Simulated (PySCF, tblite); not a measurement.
# C2H4O2: changes of charge, part 2 of 2

tblite 0.8.0 and PySCF 2.14.0. Atoms count from 0. The steps go on from the part before.

## (10) Geometry optimisation at PBE0-D3(BJ)/def2-SVP

This step treats C2H4O2+ (doublet), labelled `CC(=[O+])O` (the label fixes atoms and charge, not where charge and spin sit).

What the job is given:

```
{"job": {"xc": "PBE0", "basis": "def2-SVP", "d3": "d3bj", "grid": 1, "kind": "geom"}, "charge": 1, "multiplicity": 2}
C     -0.830269    -0.117326    -0.497078
C      0.486940     0.303110     0.211894
O      0.659910     1.473592     0.024336
O      1.111007    -0.609015     0.825956
H     -1.492288    -0.462404     0.306235
H     -1.318347     0.705133    -1.030241
H     -0.534265    -0.885213    -1.222047
H      1.947306    -0.372856     1.283112
```

The log of the run:

```text
step   0  E = -228.28415742  max force = 0.045784
step   1  E = -228.28771366  max force = 0.027631
step   2  E = -228.28933764  max force = 0.019901
step   3  E = -228.29092588  max force = 0.003757
step   4  E = -228.29098895  max force = 0.001469
step   5  E = -228.29099703  max force = 0.000473
step   6  E = -228.29100014  max force = 0.000660
step   7  E = -228.29100148  max force = 0.001572
step   8  E = -228.29100720  max force = 0.001355
step   9  E = -228.29101431  max force = 0.000331
optimisation converged
```

Run time: 18 s. Hardware: 1 thread of Intel Xeon 6975P-C, shared host.

Step by step:

| step | energy from step 0 (eV) | largest force component (eV/Å) |
| --- | --- | --- |
| 0 | 0.0000 | 2.3543 |
| 1 | -0.0968 | 1.4208 |
| 2 | -0.1410 | 1.0234 |
| 3 | -0.1842 | 0.1932 |
| 4 | -0.1859 | 0.0755 |
| 5 | -0.1861 | 0.0243 |
| 6 | -0.1862 | 0.0339 |
| 7 | -0.1862 | 0.0808 |
| 8 | -0.1864 | 0.0697 |
| 9 | -0.1866 | 0.0170 |

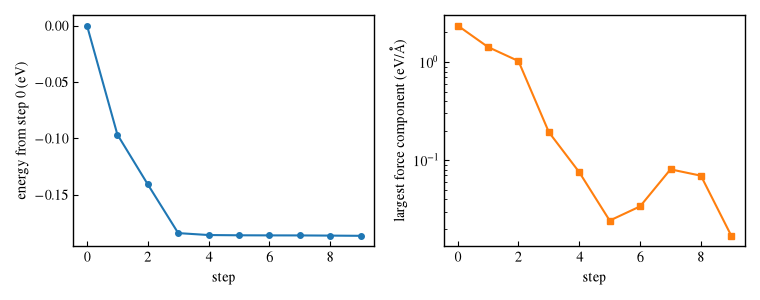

Energy and force, step by step.

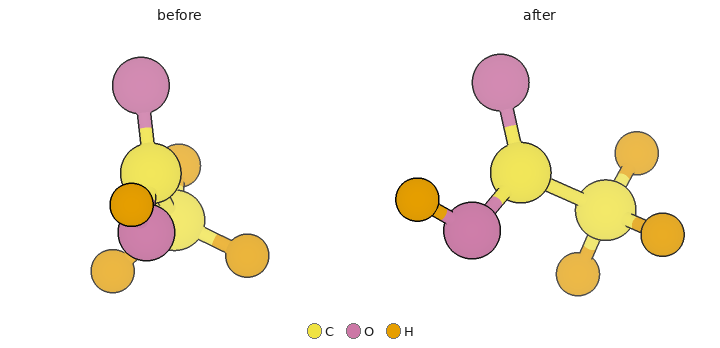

Before and after, at one scale.

Close pairs (by a distance rule), those that changed most:

| bond | before (Å) | after (Å) | change (Å) |
| --- | --- | --- | --- |
| C0–C1 | 1.554 | 1.481 | -0.073 |
| C1–O2 | 1.198 | 1.250 | +0.052 |
| C1–O3 | 1.264 | 1.276 | +0.012 |
| C0–H6 | 1.097 | 1.105 | +0.008 |
| C0–H4 | 1.097 | 1.105 | +0.008 |
| C0–H5 | 1.095 | 1.099 | +0.004 |
| O3–H7 | 0.982 | 0.980 | -0.002 |

The end geometry stands in the next job.

| at the end point | value |
| --- | --- |
| rotational constants (GHz, main isotopes) | 11.861, 9.454, 5.449 |
| ⟨S²⟩ | 0.755 |

## (11) Harmonic vibrations (C₂H₄O₂+ (doublet), CC(=[O+])O): PBE0-D3(BJ)/def2-SVP

What the job is given:

```
{"job": {"xc": "PBE0", "basis": "def2-SVP", "d3": "d3bj", "grid": 2, "kind": "hessian"}, "charge": 1, "multiplicity": 2}
C     -0.314031    -0.314439    -0.877780
C      0.161964     0.354000     0.355246
O      0.311558     1.593284     0.289534
O      0.401718    -0.319499     1.412367
H     -1.214087    -0.891164    -0.598796
H     -0.546627     0.400496    -1.679439
H      0.494234    -0.996245    -1.199053
H      0.720125     0.198698     2.180254
```

The log of the run:

```text
coarse grid: 6824 points
cycle   1  E = -228.1427232593  dE =  9.387e-01  |g| = 4.830e-01  |ddm| = 2.023e+00
cycle   2  E = -228.0190454799  dE =  1.237e-01  |g| = 7.766e-01  |ddm| = 8.769e-01
cycle   3  E = -228.2467488326  dE = -2.277e-01  |g| = 5.399e-02  |ddm| = 5.344e-01
cycle   4  E = -228.2475730150  dE = -8.242e-04  |g| = 5.744e-02  |ddm| = 8.526e-02
cycle   5  E = -228.2490207526  dE = -1.448e-03  |g| = 1.628e-02  |ddm| = 5.248e-02
cycle   6  E = -228.2491795398  dE = -1.588e-04  |g| = 7.033e-03  |ddm| = 1.982e-02
cycle   7  E = -228.2492248934  dE = -4.535e-05  |g| = 2.207e-03  |ddm| = 1.141e-02
cycle   8  E = -228.2492317277  dE = -6.834e-06  |g| = 6.325e-04  |ddm| = 4.836e-03
final grid: 66320 points
cycle   9  E = -228.2910046999  dE = -9.501e-06  |g| = 6.001e-03  |ddm| = 1.144e-02
cycle  10  E = -228.2909829685  dE =  2.173e-05  |g| = 9.533e-03  |ddm| = 1.070e-02
cycle  11  E = -228.2910200781  dE = -3.711e-05  |g| = 5.678e-04  |ddm| = 6.505e-03
cycle  12  E = -228.2910202243  dE = -1.461e-07  |g| = 2.500e-04  |ddm| = 5.451e-04
cycle  13  E = -228.2910202789  dE = -5.462e-08  |g| = 1.370e-04  |ddm| = 3.966e-04
cycle  14  E = -228.2910202972  dE = -1.833e-08  |g| = 4.684e-05  |ddm| = 2.298e-04
cycle  15  E = -228.2910203007  dE = -3.458e-09  |g| = 1.365e-05  |ddm| = 1.314e-04
cycle  16  E = -228.2910203009  dE = -2.649e-10  |g| = 5.137e-06  |ddm| = 3.186e-05
cycle  17  E = -228.2910203010  dE = -6.793e-11  |g| = 3.005e-06  |ddm| = 1.419e-05
converged SCF energy = -228.2910203010

mode    cm-1
  1     117.3
  2     364.4
  3     476.2
  4     551.4
  5     677.2
  6     903.3
  7     968.3
  8     984.3
  9    1190.5
 10    1264.9
 11    1351.8
 12    1406.5
 13    1451.9
 14    1641.5
 15    3033.2
 16    3141.5
 17    3187.3
 18    3689.0
ZPE 157.910  H(298)-E 172.526  G(298)-E 85.764 kJ/mol  S 291.00 J/(mol K)
```

Run time: 75 s. Hardware: 1 thread of Intel Xeon 6975P-C, shared host; peak memory 1.3 GiB.

Zero-point energy 157.91 kJ/mol (xTB gave 147.95).

## (12) Single point (C₂H₄O₂): wB97X-D3(BJ)/ma-def2-TZVP

Geometry: PBE0-D3(BJ)/def2-SVP, that of another charge or spin state.

The job, as its differences from that of step 11:

```diff
@@ -1,2 +1,2 @@
-{"job": {"xc": "PBE0", "basis": "def2-SVP", "d3": "d3bj", "grid": 2, "kind": "hessian"}, "charge": 1, "multiplicity": 2}
+{"job": {"kind": "sp", "xc": "wB97X", "basis": "ma-def2-TZVP", "d3": "d3bj", "grid": 2}, "charge": 0, "multiplicity": 1}
 C     -0.314031    -0.314439    -0.877780
```

The log of the run:

```text
coarse grid: 6824 points
cycle   1  E = -229.0562309497  dE =  7.403e-01  |g| = 9.596e-01  |ddm| = 1.963e+00
cycle   2  E = -228.9424668664  dE =  1.138e-01  |g| = 1.314e+00  |ddm| = 1.425e+00
cycle   3  E = -229.2329446639  dE = -2.905e-01  |g| = 1.425e-01  |ddm| = 8.293e-01
cycle   4  E = -229.2358906889  dE = -2.946e-03  |g| = 5.943e-02  |ddm| = 9.143e-02
cycle   5  E = -229.2364952724  dE = -6.046e-04  |g| = 9.387e-03  |ddm| = 4.071e-02
cycle   6  E = -229.2365214690  dE = -2.620e-05  |g| = 2.990e-03  |ddm| = 1.269e-02
cycle   7  E = -229.2365251152  dE = -3.646e-06  |g| = 1.039e-03  |ddm| = 6.086e-03
final grid: 66320 points
cycle   8  E = -229.2340768112  dE = -3.195e-05  |g| = 4.972e-03  |ddm| = 2.772e-02
cycle   9  E = -229.2340758476  dE =  9.636e-07  |g| = 5.537e-03  |ddm| = 4.977e-03
cycle  10  E = -229.2340807578  dE = -4.910e-06  |g| = 6.753e-04  |ddm| = 2.892e-03
cycle  11  E = -229.2340808283  dE = -7.044e-08  |g| = 3.120e-04  |ddm| = 4.740e-04
cycle  12  E = -229.2340808464  dE = -1.811e-08  |g| = 5.671e-05  |ddm| = 2.590e-04
cycle  13  E = -229.2340808474  dE = -1.038e-09  |g| = 1.997e-05  |ddm| = 8.069e-05
converged SCF energy = -229.2340808474
```

Wall time 3.6 s (1 thread of Intel Xeon 6975P-C, shared host); peak memory 0.6 GiB.

## (13) Single point (C₂H₄O₂+ (doublet), CC(=[O+])O): wB97X-D3(BJ)/ma-def2-TZVP

Geometry: PBE0-D3(BJ)/def2-SVP.

The job, as its differences from that of step 12:

```diff
@@ -1,2 +1,2 @@
-{"job": {"kind": "sp", "xc": "wB97X", "basis": "ma-def2-TZVP", "d3": "d3bj", "grid": 2}, "charge": 0, "multiplicity": 1}
+{"job": {"kind": "sp", "xc": "wB97X", "basis": "ma-def2-TZVP", "d3": "d3bj", "grid": 2}, "charge": 1, "multiplicity": 2}
 C     -0.314031    -0.314439    -0.877780
```

The log of the run:

```text
final grid: 66320 points
cycle   1  E = -228.7461026752  dE =  8.517e-03  |g| = 5.761e-01  |ddm| = 5.657e-01
cycle   2  E = -228.6704685666  dE =  7.563e-02  |g| = 7.209e-01  |ddm| = 5.869e-01
cycle   3  E = -228.8567620371  dE = -1.863e-01  |g| = 5.996e-02  |ddm| = 3.659e-01
cycle   4  E = -228.8586667585  dE = -1.905e-03  |g| = 2.153e-02  |ddm| = 4.274e-02
cycle   5  E = -228.8592267638  dE = -5.600e-04  |g| = 1.007e-02  |ddm| = 2.355e-02
cycle   6  E = -228.8593623232  dE = -1.356e-04  |g| = 5.082e-03  |ddm| = 1.018e-02
cycle   7  E = -228.8594328854  dE = -7.056e-05  |g| = 1.311e-03  |ddm| = 1.237e-02
cycle   8  E = -228.8594358482  dE = -2.963e-06  |g| = 6.265e-04  |ddm| = 2.114e-03
cycle   9  E = -228.8594364855  dE = -6.373e-07  |g| = 2.721e-04  |ddm| = 8.891e-04
cycle  10  E = -228.8594367133  dE = -2.278e-07  |g| = 1.375e-04  |ddm| = 5.705e-04
cycle  11  E = -228.8594367995  dE = -8.622e-08  |g| = 5.569e-05  |ddm| = 4.727e-04
cycle  12  E = -228.8594368094  dE = -9.825e-09  |g| = 3.205e-05  |ddm| = 1.500e-04
converged SCF energy = -228.8594368094
```

Wall time 9.5 s (1 thread of Intel Xeon 6975P-C, shared host); peak memory 0.61 GiB.

## (14) Single point (C2H4O2): wB97X-D3(BJ)/ma-def2-TZVP in dichloromethane

Geometry: PBE0-D3(BJ)/def2-SVP.

What the job is given:

```
{"job": {"kind": "sp", "xc": "wB97X", "basis": "ma-def2-TZVP", "d3": "d3bj", "grid": 2, "solvent": "dichloromethane"}, "charge": 0, "multiplicity": 1}
C     -0.821390    -0.129540    -0.484178
C      0.436512     0.348792     0.175910
O      0.855427     1.475099     0.159176
O      1.071504    -0.646351     0.815319
H     -1.507823    -0.535423     0.273426
H     -1.296358     0.701022    -1.017018
H     -0.589414    -0.946645    -1.182337
H      1.863422    -0.250758     1.210999
```

The log of the run:

```text
final grid: 66320 points
cycle   1  E = -229.2571591044  dE = -7.167e-04  |g| = 2.654e-02  |ddm| = 1.661e-01
cycle   2  E = -229.2571696855  dE = -1.058e-05  |g| = 3.012e-02  |ddm| = 4.376e-02
cycle   3  E = -229.2573175793  dE = -1.479e-04  |g| = 3.553e-03  |ddm| = 1.600e-02
cycle   4  E = -229.2573229589  dE = -5.380e-06  |g| = 1.660e-03  |ddm| = 1.079e-02
cycle   5  E = -229.2573237318  dE = -7.729e-07  |g| = 5.339e-04  |ddm| = 3.241e-03
cycle   6  E = -229.2573238111  dE = -7.928e-08  |g| = 1.243e-04  |ddm| = 7.747e-04
cycle   7  E = -229.2573238195  dE = -8.415e-09  |g| = 4.539e-05  |ddm| = 3.318e-04
converged SCF energy = -229.2573238195
```

It took 3.2 s on 1 thread of Intel Xeon 6975P-C, shared host; peak memory 0.62 GiB.

## (15) Single point (C2H4O2+ (doublet), CC(=[O+])O): wB97X-D3(BJ)/ma-def2-TZVP in dichloromethane

Geometry: PBE0-D3(BJ)/def2-SVP.

What the job is given:

```
{"job": {"kind": "sp", "xc": "wB97X", "basis": "ma-def2-TZVP", "d3": "d3bj", "grid": 2, "solvent": "dichloromethane"}, "charge": 1, "multiplicity": 2}
C     -0.314031    -0.314439    -0.877780
C      0.161964     0.354000     0.355246
O      0.311558     1.593284     0.289534
O      0.401718    -0.319499     1.412367
H     -1.214087    -0.891164    -0.598796
H     -0.546627     0.400496    -1.679439
H      0.494234    -0.996245    -1.199053
H      0.720125     0.198698     2.180254
```

The log of the run:

```text
final grid: 66320 points
cycle   1  E = -228.9559715216  dE = -5.584e-04  |g| = 1.099e-02  |ddm| = 1.040e-01
cycle   2  E = -228.9560071133  dE = -3.559e-05  |g| = 8.834e-03  |ddm| = 2.276e-02
cycle   3  E = -228.9560342446  dE = -2.713e-05  |g| = 1.677e-03  |ddm| = 5.433e-03
cycle   4  E = -228.9560360337  dE = -1.789e-06  |g| = 5.153e-04  |ddm| = 3.329e-03
cycle   5  E = -228.9560362945  dE = -2.608e-07  |g| = 1.712e-04  |ddm| = 1.209e-03
cycle   6  E = -228.9560363278  dE = -3.325e-08  |g| = 8.014e-05  |ddm| = 1.987e-04
cycle   7  E = -228.9560363403  dE = -1.253e-08  |g| = 5.192e-05  |ddm| = 1.365e-04
cycle   8  E = -228.9560363448  dE = -4.505e-09  |g| = 1.812e-05  |ddm| = 8.678e-05
converged SCF energy = -228.9560363448
```

Wall time 6 s (1 thread of Intel Xeon 6975P-C, shared host); peak memory 0.62 GiB.

## (16) Changes of charge: wB97X-D3(BJ)/ma-def2-TZVP

This step combines the energies above: geometries from PBE0-D3(BJ)/def2-SVP, zero-point and thermal terms from PBE0-D3(BJ)/def2-SVP.

What the job is given:

```
{"job": {"kind": "rx", "dirs": [1], "geom": {"xc": "PBE0", "basis": "def2-SVP", "d3": "d3bj", "grid": 1}, "hess": 1, "level": {"xc": "wB97X", "basis": "ma-def2-TZVP", "d3": "d3bj", "solvents": ["dichloromethane"]}}, "charge": 0, "multiplicity": 1}
C     -0.821390    -0.129540    -0.484178
C      0.436512     0.348792     0.175910
O      0.855427     1.475099     0.159176
O      1.071504    -0.646351     0.815319
H     -1.507823    -0.535423     0.273426
H     -1.296358     0.701022    -1.017018
H     -0.589414    -0.946645    -1.182337
H      1.863422    -0.250758     1.210999
```

Output (the driver's rows laid out field by field):

```text
ionisation and electron attachment, wB97X-D3(BJ)/ma-def2-TZVP // PBE0-D3(BJ)/def2-SVP

row 1
  change                  oxidation
  charge                  1
  multiplicity            2
  vertical_ev             10.8461
  vertical_s2             0.756
  formula                 C2H4O2
  smiles                  CC(=[O+])O
  kept                    yes
  pieces                  1
  point_group             C1
  adiabatic_electronic_ev 10.5729
  adiabatic_ev            10.513
  free_energy_ev          10.4953
  s2                      0.755
  bonds_moved             1 3 1.343 1.276; 1 2 1.202 1.25; 0 1 1.499 1.481; 3 7 0.97 0.98
  spin_on                 2 O 0.913; 0 C 0.083
  charge_moved            2 O 0.479; 3 O 0.173
  vertical_back_ev        10.1946
  relaxation_parent_ev    0.3784
  relaxation_ion_ev       0.2731
  reorganisation_ev       0.6515
  solution                solvent dichloromethane, absolute_potential_v 8.1208, solvation_parent_kj -24.52, solvation_ion_kj -253.62
```

Wall time 3 min (1 thread of Intel Xeon 6975P-C, shared host); peak memory 0.61 GiB.

Energy taken up on oxidation, or given off on reduction (eV; adiabatic with zero-point energy):

| change | product | vertical | adiabatic | free energy | reorganisation | ⟨S²⟩ |
| --- | --- | --- | --- | --- | --- | --- |
| oxidation (multiplicity 2) | CC(=[O+])O | 10.85 | 10.51 | 10.50 | 0.65 | 0.76 |

On oxidation to multiplicity 2 charge changes most on O2 (+0.48 e), O3 (+0.17 e); the spin sits on O2 (0.91), C0 (0.08); the bond C1–O3 goes from 1.343 to 1.276 Å; the absolute potential is 8.12 V in dichloromethane.

## (17) Results

What follows sums up all 2 parts.

```
                                     quantity                                  value
    strongest single infrared mode (GFN2-xTB)                  1799 cm⁻¹, 502 km/mol
                 zero-point energy (GFN2-xTB)                          37.4 kcal/mol
                                  point group                                     Cs
         rotational constants (main isotopes)                  11.48, 9.52, 5.38 GHz
        surface potential, least and greatest                     -1.61 V and 2.60 V
ionisation energy (wB97X-D3(BJ)/ma-def2-TZVP)  vertical 10.85 eV, adiabatic 10.51 eV
```

In words: The lowest mode is imaginary (35i cm⁻¹), so the xTB geometry is not a minimum. The strongest single mode, at 1799 cm⁻¹, moves mainly C1 and O2. Unscaled tight-binding wavenumbers are off by several per cent, some by more. Its intensities can rank the bands wrongly. The optimisation took 12 steps and gained 0.037 eV; among the close pairs (by a distance rule), C0–H6 changed most, from 1.085 to 1.099 Å (PBE0/def2-SVP). At wB97X-D3(BJ)/ma-def2-TZVP, relaxation with the zero-point term after oxidation moves the energy taken up from 10.85 eV (vertical) to 10.51 eV (adiabatic, with zero-point energy).
